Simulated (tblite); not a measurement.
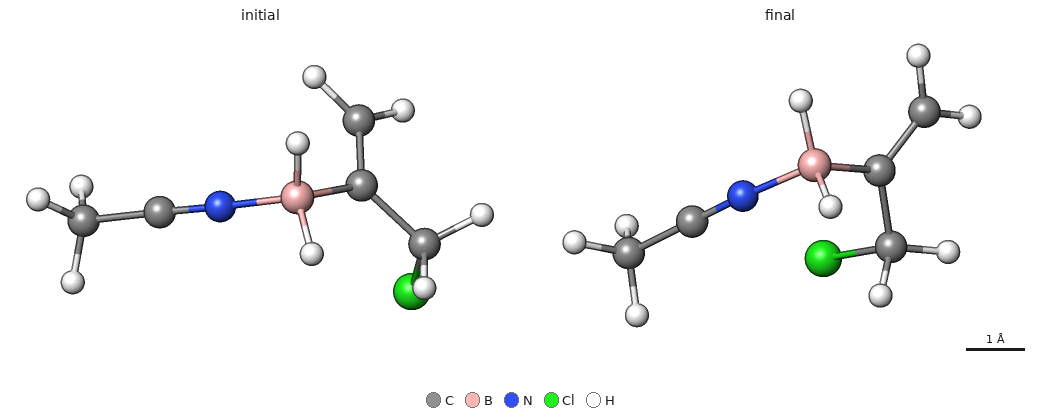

The structure of C5H9BClN before (left) and after (right) a relaxation, at one scale.

A ball-and-stick model, seen from a free direction.

Method: tblite 0.8.0, GFN2-xTB geometry optimisation, gas phase. 

> Summarise the run.

The Cl atom moves most after the best rigid fit: 1.97 Å. Largest moves by element: Cl 1.97 Å, H 1.71 Å, C 1.00 Å, B 0.57 Å, N 0.25 Å. Some distances before and after: C–C 1.462 → 1.428 Å, C–Cl 1.776 → 1.802 Å, C–H 1.115 → 1.090 Å, C–C 1.349 → 1.326 Å. Among the angles between lasting bonds that change: B–N–C 178.5° → 171.8°, H–B–H 108.1° → 113.2°, C–C–B 118.4° → 123.4°. Among other motions, groups turn about B–C by about 65°, C–C by about 25°. The energy falls by 7.18 kcal/mol in 157 geometry steps.

The GFN2-xTB geometry optimisation behind this (17 atoms in its input) took 3.2 s on one thread of Intel Xeon at 2.7 GHz, with a peak memory of 0.18 GiB. The host was shared, so the time is rough.
